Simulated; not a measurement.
# What GaN (model cell, started as NiAs type) distorts into

Aim: this structure of GaN (model cell, started as NiAs type) is to be tested for unstable modes, and one is followed downhill.

Program: an electronic-structure code. Level of theory: DFT PBEsol, scalar-relativistic, plane waves, PAW; PAW set soft_1. Results are calculated unless marked as measured.

The structure was built from a prototype and need not be the compound's stable phase.

## (1) Starting point

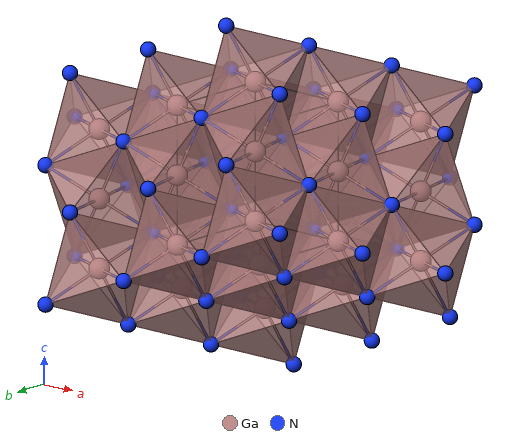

Start, viewed from a free direction; gallium pink, nitrogen blue. 2×2×1 cells are drawn. Some periodic images of atoms are drawn too.

As a file:

```cif
data_structure
_symmetry_space_group_name_H-M 'P 1'
_symmetry_Int_Tables_number 1
_cell_length_a 2.9691
_cell_length_b 2.9691
_cell_length_c 5.0411
_cell_angle_alpha 90.000
_cell_angle_beta 90.000
_cell_angle_gamma 120.000
_cell_volume 38.49
loop_
_atom_site_label
_atom_site_type_symbol
_atom_site_fract_x
_atom_site_fract_y
_atom_site_fract_z
_atom_site_occupancy
Ga1 Ga 0.00000 0.00000 0.00000 1
Ga2 Ga 0.00000 0.00000 0.50000 1
N3 N 0.33333 0.66667 0.25000 1
N4 N 0.66667 0.33333 0.75000 1
```

## (2) The dispersion

The cell comes from relaxations at this level that are not shown. Stability and thermal properties need the whole zone. Linear response on a 3×3×2 q mesh gives force constants as far as a supercell of that size would, and the tensors from the zone-centre run are typed in so that the long-range dipole term is interpolated apart.

The input, input.yaml:

```yaml
crystal:
  lattice:
    - [2.9690603486, 0.0, 0.0]
    - [-1.4845301743, 2.5712816873, 0.0]
    - [0.0, 0.0, 5.0411260807]
  atoms:
    - { symbol: Ga, position: [0.0, 0.0, 0.0] }
    - { symbol: Ga, position: [0.0, 0.0, 0.5] }
    - { symbol: "N", position: [0.3333333333, 0.6666666667, 0.25] }
    - { symbol: "N", position: [0.6666666667, 0.3333333333, 0.75] }
kpoints:
  mp_grid: { grid: [12, 12, 8] }
hamiltonian:
  xc: pbesol
  pseudopotentials: { kind: paw, paw: { folder: soft_1 }, xc_functional: pbe }
scf:
  occupations: { method: fixed }
output:
  eigenvalues: true
phonons:
  method: dfpt
  qmesh: [3, 3, 2]
  temperatures: { t_max: 1000, t_step: 50 }
  qpath:
    path:
      - [[0.0, 0.0, 0.0], [0.5, 0.0, 0.0], [0.33333333, 0.33333333, 0.0], [0.0, 0.0, 0.0], [0.0, 0.0, 0.5], [0.5, 0.0, 0.5], [0.33333333, 0.33333333, 0.5], [0.0, 0.0, 0.5]]
      - [[0.5, 0.0, 0.5], [0.5, 0.0, 0.0]]
      - [[0.33333333, 0.33333333, 0.5], [0.33333333, 0.33333333, 0.0]]
    npoints: 10
  non_analytic_term:
    high_frequency_dielectric_tensor: [[8.6835, 0.0, 0.0], [0.0, 8.6835, 0.0], [0.0, 0.0, 9.372]]
    born_effective_charges:
      - { species: Ga, tensor: [[3.4519, 0.0, 0.0], [0.0, 3.4519, 0.0], [0.0, 0.0, 3.7085]] }
      - { species: Ga, tensor: [[3.4519, 0.0, 0.0], [0.0, 3.4519, 0.0], [0.0, 0.0, 3.7085]] }
      - { species: "N", tensor: [[-3.4519, 0.0, 0.0], [0.0, -3.4519, 0.0], [0.0, 0.0, -3.7085]] }
      - { species: "N", tensor: [[-3.4519, 0.0, 0.0], [0.0, -3.4519, 0.0], [0.0, 0.0, -3.7085]] }
    source: "zone-centre run at this cell"
```

Command:

```
dft run input.yaml --threads 4 --pin off --max-ram 10240MiB --backend cpu --events-out ev --progress --plain --runs-dir out
```

Numbers of over 12 decimals in the logs are rounded to 6 here.

The program printed:

```text
Warning: phonons: the dynamical matrix that this run interpolates holds no multipole term above the dipole-dipole one, and a site of this crystal is no centre of inversion, so its interpolated transverse optical and acoustic branches and sound speeds can stay off near Gamma, and the density of states and the thermodynamics with them. What a run solves at a wave vector of phonons.qpoints, Gamma apart, where the deck admits one, is free of this, and under fd what a larger phonons.supercell samples
Engine: dft, x86_64-unknown-linux-gnu
Pseudopotentials: kind: paw
Pseudopotential: Ga, paw, valence charge 13, recommended cutoff 420 eV (normal), soft_1/Ga.paw
Pseudopotential: N, paw, valence charge 5, recommended cutoff 420 eV (normal), soft_1/N.paw
Functional definition: PBEsol
  exchange = pbesol_x
  correlation = pbesol_c
Crystal: 4 atoms, lattice volume = 38.485 Å³
Basis set: ecut = 420 eV, 737 PW (Γ), exchange–correlation on 40×40×72 points (8 copies of the dense FFT grid, shifted against one another)
Bands: 22, of which v1, the nominal top of the filled ones, is band 18 counted from 1 (17 counted from 0)
Symmetry: 24 space group operations
k-points: 95 of 1152
Non-local potential: Ga, projectors of the file, l = 0: 2, l = 1: 2, l = 2: 3, l = 3: 1
Non-local potential: N, projectors of the file, l = 0: 2, l = 1: 2, l = 2: 1
PAW form: soft (Blöchl's): semilocal exchange-correlation on the pseudo side does not see the compensation charge
PAW frozen core: Ga, regenerated for the run's functional, and the local potential with it (the file was generated under x = pbe(κ = 0.804, μ = 0.219515), c = pbe(β = 0.066725))
PAW frozen core: N, regenerated for the run's functional, and the local potential with it (the file was generated under x = pbe(κ = 0.804, μ = 0.219515), c = pbe(β = 0.066725))
PAW one-centre angular grid: Ga, 590 points (default); XC on 64 Gauss nodes
PAW one-centre angular grid: N, 110 points (default); XC on 64 Gauss nodes
Initial density: superposition of atomic densities (chi_scale 0.1, normalization cell, long waves kept (reshape's long-wave potential 0.00 eV rms))
Initial wavefunctions: pseudopotential atomic-orbital guess
Functional: x = pbesol(κ = 0.804, μ = 0.123457), c = pbesol(β = 0.046)
SCF iter   1: F=—  HF=-8244.196012 eV  |F-HF|=—  |Δ(HF+E_count)|=         —  Δρ=1.06e-1  dr2=2.83e0  ethr=3.10e-3  ⟨swp⟩=4.0  Hψ=7361  notcnv=0  defer=44
preconditioner: auto → none  [insulator: Δε(μ)=2.155 eV  Ē_g=16.953 eV  n_scr=10 (ndim 8)  ℏωp=35.9 eV  f_vac=0.000  ε∞_Penn≈5.5]
SCF iter   2: F=—  HF=-8243.572326 eV  |F-HF|=—  |Δ(HF+E_count)|=   6.24e-1  Δρ=5.52e-2  dr2=5.87e-1  ethr=3.10e-3  ⟨swp⟩=2.0  Hψ=3883  notcnv=0  defer=91
SCF iter   3: F=—  HF=-8243.452878 eV  |F-HF|=—  |Δ(HF+E_count)|=   1.19e-1  Δρ=2.01e-2  dr2=7.39e-2  ethr=1.63e-3  ⟨swp⟩=2.0  Hψ=3105  notcnv=0  defer=168
SCF iter   4: F=—  HF=-8243.443109 eV  |F-HF|=—  |Δ(HF+E_count)|=   9.77e-3  Δρ=1.31e-2  dr2=2.51e-2  ethr=2.05e-4  ⟨swp⟩=2.0  Hψ=4218  notcnv=0  defer=188
SCF iter   5: F=—  HF=-8243.435864 eV  |F-HF|=—  |Δ(HF+E_count)|=   7.24e-3  Δρ=2.87e-3  dr2=1.23e-3  ethr=6.97e-5  ⟨swp⟩=2.0  Hψ=3797  notcnv=0  defer=185
SCF iter   6: F=—  HF=-8243.435539 eV  |F-HF|=—  |Δ(HF+E_count)|=   3.25e-4  Δρ=2.70e-4  dr2=1.05e-5  ethr=3.42e-6  ⟨swp⟩=2.0  Hψ=3949  notcnv=0  defer=182
SCF iter   7: F=—  HF=-8243.435540 eV  |F-HF|=—  |Δ(HF+E_count)|=   1.52e-6  Δρ=1.95e-5  dr2=5.29e-8  ethr=2.93e-8  ⟨swp⟩=2.2  Hψ=3800  notcnv=0
SCF iter   8: F=—  HF=-8243.435540 eV  |F-HF|=—  |Δ(HF+E_count)|=   7.64e-9  Δρ=7.64e-7  dr2=9.18e-11  ethr=1.47e-10  ⟨swp⟩=2.0  Hψ=3772  notcnv=0
SCF iter   9: F=-8243.435540 eV  HF=-8243.435540 eV  |F-HF|=3.64e-12  |Δ(HF+E_count)|=  2.91e-11  Δρ=5.48e-8  dr2=4.88e-13  ethr=1.00e-12  ⟨swp⟩=5.4  Hψ=9777  notcnv=0
SCF 1 converged in 9 iterations: F = -8243.435540 eV  dr2 = 4.88e-13
  greatest PAW one-centre occupation: 0.997 electrons in one spin orbital (limit 2), on the Ga atom at site 1 (counted from 0), in its partial waves of l = 2
NSCF: frozen V_eff on 95 k-points
NSCF: frozen V_eff on 320 k-points
DFPT response loops at q = (0, 0, 0) (fractional): preconditioner auto → Resta (q_TF=auto, 2.698 Å⁻¹)  ε∞=7.0 (no band partly filled); β = 1.00, the filter's whole step (`scf.mixing.beta` (0.50) is not read by the response loops at its default; to damp them type it under 1.00, their step now; it binds the ground state too); Broyden in place of MSR1
NSCF: frozen V_eff on 640 k-points
DFPT response loops at q = (0, 0, -0.5) (fractional): mixed as the last ones told, above
NSCF: frozen V_eff on 1248 k-points
DFPT response loops at q = (0, 0.333333, 0) (fractional): mixed as the last ones told, above
NSCF: frozen V_eff on 1248 k-points
DFPT response loops at q = (0, 0.333333, -0.5) (fractional): mixed as the last ones told, above
NSCF: frozen V_eff on 1176 k-points
DFPT response loops at q = (0.333333, 0.333333, 0) (fractional): mixed as the last ones told, above
NSCF: frozen V_eff on 1176 k-points
DFPT response loops at q = (0.333333, 0.333333, -0.5) (fractional): mixed as the last ones told, above
SCF converged after 9 iterations
Free energy (F): -8243.435540 eV
Harris-Foulkes:  -8243.435540 eV  (|F-HF|=3.64e-12)
Internal energy: -8243.435540 eV  (E = F + TS)
E sigma→0 (E₀):  -8243.435540 eV
Fermi energy:    12.797996 eV
--- Per-component energies (eV) ---
  E_band       = 75.435226
  E_kinetic    = 481.631884
  E_local      = -2348.977359  (includes V_loc(G=0)·N_el)
  E_nonlocal   = -104.231135
  E_hartree    = 1594.596101
  E_xc         = -242.579161
  E_vxc        = -261.556755  (∫ρ·V_xc dr)
  E_paw        = -4165.264696  (= ΣΔE_a)
  E_vpaw       = -880.624594  (= ΣTr[D̂ρ^β])
  E_aug_tail   = 0.001019  (compensation charges beyond the density's cutoff)
  E_ewald      = -3460.394348
  E_core_change = 1.782156  (= ΣΔE_core)
  E_smearing   = -0.000000  (= −TS)
  E_closure    = 0.000000  (closes the sum)
  Σ components = -8243.435540   (vs F -8243.435540, Δ=0.00e0)
--- Band table (eV; the first three rows and the last of 95) ---
  k-point 0: bands = [... 14 lower, 12.2336, 12.2336, 12.6852, 12.6852, 14.4091, 17.3067, 21.9797, 23.1224]
  k-point 1: bands = [... 14 lower, 12.2555, 12.2555, 12.6725, 12.6725, 14.8784, 17.3395, 21.9030, 23.1398]
  k-point 2: bands = [... 14 lower, 12.3154, 12.3154, 12.6344, 12.6344, 15.7306, 17.3995, 21.7447, 23.2141]
  k-point 94: bands = [... 14 lower, 7.0539, 7.0539, 12.0211, 12.0211, 18.0832, 18.0832, 18.3613, 18.3613]
--- Phonons (Γ-DFPT): 4 representative perturbations + reference (Σ response iterations 13) ---
  ASR residual: 2.972e-5 → 0.000e0 eV/Å²; symmetrization residual: 4.045e-7 eV/Å²
  ASR residual per site (eV/Å²): 2.97e-5 2.97e-5 7.97e-6 7.97e-6
  Γ frequencies (cm⁻¹): -19.72 -19.72 0.00 0.00 0.00 203.12 308.92 308.92 404.57 404.57 418.06 597.61
--- Phonons (arbitrary-q DFPT): 6 irreducible q on the 3×3×2 mesh ---
  q = [0.0000, 0.0000, 0.0000] (star 1, of the zone-centre solve; hermiticity 3.47e-8, symmetrization 1.76e-12): -19.72 -19.72 -0.00 -0.00 0.00 203.12 308.92 308.92 404.57 404.57 418.06 597.61
  q = [0.0000, 0.0000, -0.5000] (star 1, 4 solved perturbations in 761 linear systems a pass and spin channel, the states on 320 of 1152 k-point pairs; hermiticity 1.45e-8, symmetrization 2.64e-12): 10.73 10.73 10.73 10.73 284.58 284.58 358.97 358.97 358.97 358.97 608.36 608.36
  q = [0.0000, 0.3333, 0.0000] (star 6, 6 solved perturbations in 3042 linear systems a pass and spin channel, the states on 624 of 1152 k-point pairs; hermiticity 6.18e-8, symmetrization 2.98e-9): 48.70 103.18 123.15 174.54 214.01 266.18 333.12 335.95 463.25 518.26 554.53 619.57
  q = [0.0000, 0.3333, -0.5000] (star 6, 6 solved perturbations in 3042 linear systems a pass and spin channel, the states on 624 of 1152 k-point pairs; hermiticity 3.42e-8, symmetrization 1.49e-8): 115.26 115.26 210.72 210.72 250.36 250.36 372.18 372.18 415.34 415.34 596.48 596.48
  q = [0.3333, 0.3333, 0.0000] (star 2, 4 solved perturbations in 1345 linear systems a pass and spin channel, the states on 588 of 1152 k-point pairs; hermiticity 4.59e-5, symmetrization 1.21e-5): 57.67 174.61 174.61 240.95 240.95 301.23 371.49 371.49 455.05 567.41 571.74 571.74
  q = [0.3333, 0.3333, -0.5000] (star 2, 4 solved perturbations in 1345 linear systems a pass and spin channel, the states on 588 of 1152 k-point pairs; hermiticity 2.93e-5, symmetrization 4.44e-6): 186.73 186.73 220.32 220.32 235.27 235.27 248.61 248.61 529.70 529.70 584.09 584.09
  sum rule: each row above includes the acoustic sum rule's correction from the zone centre's row sums; it moved no ω² by more than (0.39 cm⁻¹)²
  mesh force constants: q→R imaginary residual 1.09e-16; ASR residual 2.972e-5 → 0.000e0 eV/Å²; symmetrization residual 1.421e-14 eV/Å²
  interpolated dispersion: 94 rows × 12 modes
  density of states and harmonic sums: on the 24×24×12 q-mesh, interpolated from the force constants of a 3×3×2 supercell (with the dipole–dipole term of supplied tensors)
  largest difference from the sums on the solved wave vectors: F 7.01e-3 eV, S 2.95e-5 and C_V 2.20e-5 eV/K
  zero-point energy: 0.238020 eV/cell   skipped modes (ω ≤ 0): 26, of them read as no rigid motion or as one in doubt: 23 (1.910e-2 modes/cell left out, lowest -19.72 cm⁻¹)   left out of the sums: 1.63e-3 of the cell's modes: C_V's classical limit lies that fraction below 3 k_B per atom; for a crystal, a wire or a layer, F and S can be off by more, and a phonons.interpolated_qmesh denser along its periods is the remedy for the sampling
```

Elapsed: 3 min, on 4 threads of AMD EPYC 7R13 (Zen 3), shared host; peak memory 1.8 GiB.

The column dr2 measures how far the density is from self-consistency, as an energy; F and HF (Harris–Foulkes) agree once it is small.

Numbers from this step:

- gap on the k-mesh: 1.211 eV
- volume per atom: 9.621 Å³
- sum-rule residual before enforcement: 2.97e-5 eV/Å²
- lowest frequency on the path: -19.72 cm⁻¹
- point group: 6/mmm
- highest frequency on the path or at a solved wavevector: 629.5 cm⁻¹
- highest optical mode at the zone centre (no LO-TO term): 597.6 cm⁻¹
- lowest optical zone-centre mode: -19.72 cm⁻¹
- lowest mode on the q mesh (acoustic modes at Γ apart): -19.72 cm⁻¹

Frequencies (cm⁻¹) solved at each irreducible wavevector; negative means imaginary. Frequencies by wavevector, by row:

```csv
q in reciprocal lattice units,star,mode 1,mode 2,mode 3,mode 4,mode 10,mode 11,mode 12
0 0 0,1,-19.7,-19.7,0,0,404.6,418.1,597.6
0 0 -0.5,1,10.7,10.7,10.7,10.7,359,608.4,608.4
0 0.3333 0,6,48.7,103.2,123.2,174.5,518.3,554.5,619.6
0 0.3333 -0.5,6,115.3,115.3,210.7,210.7,415.3,596.5,596.5
0.3333 0.3333 0,2,57.7,174.6,174.6,240.9,567.4,571.7,571.7
0.3333 0.3333 -0.5,2,186.7,186.7,220.3,220.3,529.7,584.1,584.1
```

Interpolated from a 3×3×2 q mesh, rough between the solved points, with the LO-TO term (at Γ the limit along the path; where Γ stands inside the path, tables give the limit on arrival). The phonon branches at the labelled points (cm⁻¹):

```csv
point,branch 1,branch 2,branch 3,branch 4,branch 9,branch 10,branch 11,branch 12
Γ,-20,-20,0,0,405,418,598,630
M,55,121,128,202,451,491,601,615
K,58,175,175,241,455,567,572,572
Γ,-20,-20,0,0,405,418,598,630
A,11,11,11,11,359,359,608,608
L,134,134,216,216,438,438,611,611
H,187,187,220,220,530,530,584,584
A,11,11,11,11,359,359,608,608
jump to L,134,134,216,216,438,438,611,611
M,55,121,128,202,451,491,601,615
jump to H,187,187,220,220,530,530,584,584
K,58,175,175,241,455,567,572,572
```

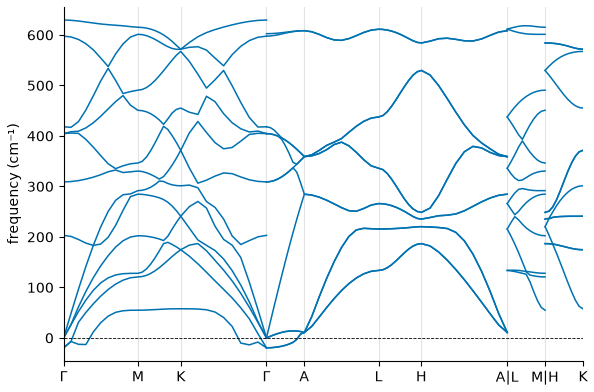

Phonon branches along the path.

Symmetry leaves 6 wavevectors to solve. The lowest mode among them, the acoustic zeros apart, lies at Γ and is imaginary, 19.7i cm⁻¹, so the energy falls along it.

## (3) The mode frozen in, largest atomic shift 0 Å

The mode followed lies at Γ with frequency 19.7i cm⁻¹ and is 2-fold degenerate, the softest among the wavevectors solved. At small amplitude the distorted cell has space group no. 4 by a symmetry search on the positions. The undistorted cell that holds it gives the zero of energy on the same k mesh.

input.yaml, the sections that differ from step 2:

```yaml
scf:
  occupations: { method: gaussian, width: 0.02 }
output:
  forces: true
  stress: true
  eigenvalues: true
# crystal, kpoints, hamiltonian: as in step 2
# phonons: removed
```

The program printed:

```text
[...]
Crystal: 4 atoms, lattice volume = 38.485 Å³
Basis set: ecut = 420 eV, 737 PW (Γ), exchange–correlation on 40×40×72 points (8 copies of the dense FFT grid, shifted against one another)
Bands: 22, of which v1, the nominal top of the filled ones, is band 18 counted from 1 (17 counted from 0)
Symmetry: 24 space group operations
[...]
k-points: 95 of 1152
[...]
--- Band table (eV; the first three rows and the last of 95) ---
  k-point 0: bands = [... 14 lower, 12.2336, 12.2336, 12.6852, 12.6852, 14.4091, 17.3067, 21.9797, 23.1224]
  k-point 1: bands = [... 14 lower, 12.2555, 12.2555, 12.6725, 12.6725, 14.8784, 17.3395, 21.9030, 23.1398]
  k-point 2: bands = [... 14 lower, 12.3154, 12.3154, 12.6344, 12.6344, 15.7306, 17.3995, 21.7447, 23.2141]
  k-point 94: bands = [... 14 lower, 7.0539, 7.0539, 12.0210, 12.0210, 18.0832, 18.0832, 18.3613, 18.3613]
[key lines of the parts left out:]
SCF converged after 7 iterations
Free energy (F): -8243.435540 eV
Fermi energy:    13.403568 eV
P = ⅓ Tr σ = 0.0072 GPa (0.072 kbar)
```

Wall time 1.2 s (4 threads); peak memory 0.41 GiB; 3.7 s of CPU time.

This step gave:

```
pressure                         : 0.007247 GPa
energy from the undistorted cell : 0 meV/atom
```

At this level the gap is 1.21 eV on the k-mesh of the self-consistent run, which can miss the band edges.

## (4) The mode frozen in, largest atomic shift 0.08 Å

The atoms are moved along the unstable eigenvector, the largest shift by 0.08 Å, with the cell fixed.

Edit input.yaml of step 3 so:

```diff
@@ -6,4 +6,4 @@
   atoms:
-    - { symbol: Ga, position: [0.0, 0.0, 0.0] }
-    - { symbol: Ga, position: [0.0, 0.0, 0.5] }
+    - { symbol: Ga, position: [0.0228294091, 0.0297210538, 0.0] }
+    - { symbol: Ga, position: [-0.0228294091, -0.0297210538, 0.5] }
     - { symbol: "N", position: [0.3333333333, 0.6666666667, 0.25] }
```

The program printed:

```text
[...]
Crystal: 4 atoms, lattice volume = 38.485 Å³
Basis set: ecut = 420 eV, 737 PW (Γ), exchange–correlation on 40×40×72 points (8 copies of the dense FFT grid, shifted against one another)
Bands: 22, of which v1, the nominal top of the filled ones, is band 18 counted from 1 (17 counted from 0)
Symmetry: 2 space group operations
[...]
k-points: 370 of 1152 (time reversal used)
[...]
--- Band table (eV; the first three rows and the last of 370) ---
  k-point 0: bands = [... 14 lower, 12.2391, 12.2533, 12.6659, 12.6675, 14.3995, 17.3357, 21.9137, 23.1354]
  k-point 1: bands = [... 14 lower, 12.2599, 12.2729, 12.6533, 12.6541, 14.8672, 17.3658, 21.8449, 23.1530]
  k-point 2: bands = [... 14 lower, 12.3168, 12.3265, 12.6171, 12.6183, 15.7167, 17.4171, 21.7062, 23.2278]
  k-point 369: bands = [... 14 lower, 10.5084, 10.5084, 11.0889, 11.0889, 15.7048, 15.7048, 20.6636, 20.6636]
[key lines of the parts left out:]
SCF converged after 7 iterations
Free energy (F): -8243.435735 eV
Fermi energy:    13.403677 eV
P = ⅓ Tr σ = 0.4954 GPa (4.954 kbar)
```

The job ended after 6.2 s (4 threads; peak memory 0.62 GiB).

This step gave:

```yaml
pressure: 0.4954 GPa
gap_on_the_k_mesh: 1.224 eV
energy_from_the_undistorted_cell: -0.049 meV/atom
```

The energy, extrapolated to zero smearing, is -0.05 meV/atom against the undistorted cell.

The run ends at a pressure of 0.50 GPa, with forces up to 0.060 eV/Å.

## (5) Energy along the mode, all amplitudes (two of the runs are shown above)

An imaginary frequency means negative curvature, so the energy should fall and then rise again as anharmonic terms take over.

Numbers from this step:

* depth at the lowest point sampled: 0.049 meV/atom
* largest atomic shift at that point: 0.08 Å

Table of energy from the parent by largest atomic shift:

```csv
largest atomic shift (Å),energy from the parent (meV/atom)
0.0000,0
0.0400,-0.033
0.0800,-0.049
0.1400,0.538
0.2200,4.9
```

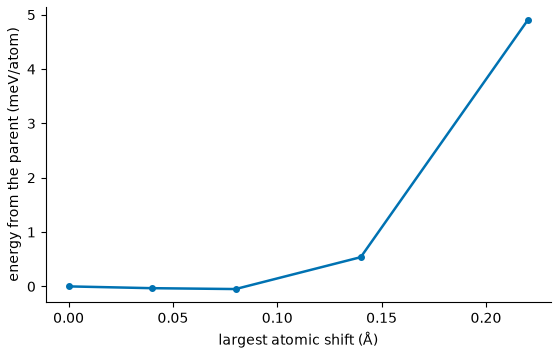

Energy from the parent, plotted against largest atomic shift.

Displacement at unit largest shift by atom:

```csv
atom,x (Å),y (Å),z (Å),size
Ga1,0.296,0.955,0.000,1.000
Ga2,-0.296,-0.955,0.000,1.000
N3,0.000,0.000,0.000,0.000
N4,0.000,0.000,0.000,0.000
```

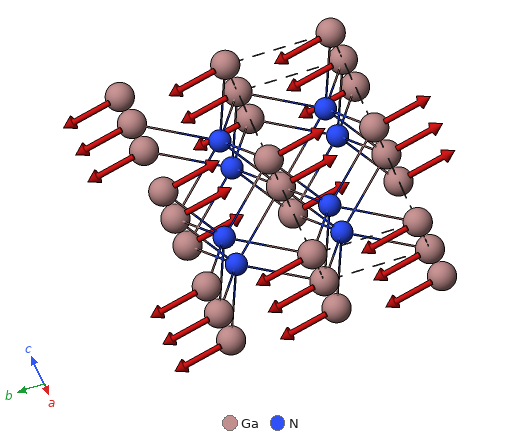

Displacement at unit largest shift as arrows, the longest 1.000 Å. Bonds to atoms that aren't drawn are left out. 2×2×1 cells are drawn. Some periodic images of atoms are drawn too.

The lowest of the steps tried is at 0.08 Å, 0.049 meV/atom below the parent; the bottom of the well need not coincide with a step.

(Continued in part 2 of 3.)

[Logs are printed without paths, hosts, clocks, repeated set-up lines and the standing remarks that a program may print on its own settings, such as how far it seeks lower states.]

[Hosts, paths, dates, database ids (printed as entryN), source tags and the programs' standing remarks are cut or masked in the printed files.]
